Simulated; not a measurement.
# STM images of Ta(310)

Constant-current images of Ta(310), simulated with PBE, 20 × 12 k-points in the plane, at a sample bias of −2 V and +2 V. Heights count from the topmost atom.

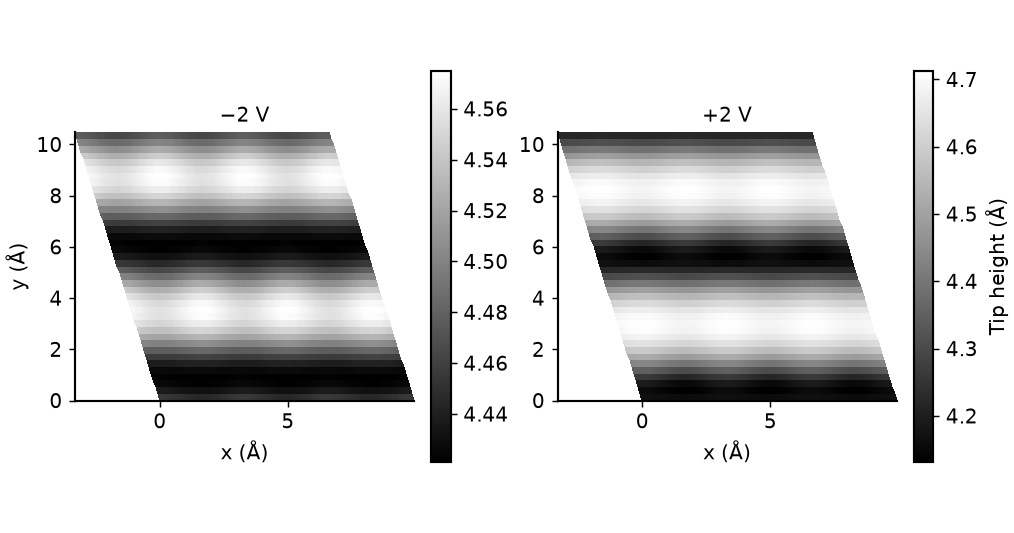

At −2 V, where electrons tunnel out of filled states of the sample, the tip stands highest between the atoms, and its height varies by 0.15 Å. At +2 V, where electrons tunnel into empty states of the sample, the tip stands highest along rows of Ta atoms, and its height varies by 0.58 Å. The images rest on the density of states at the tip's centre (Tersoff–Hamann), without a real tip's shape or forces.

The run (SCF and DOS, PBE, Ta, 9 atoms, k-mesh 20×12×1, cutoff 420 eV) took 2.9 min on 4 threads of Arm Neoverse V2, shared host.
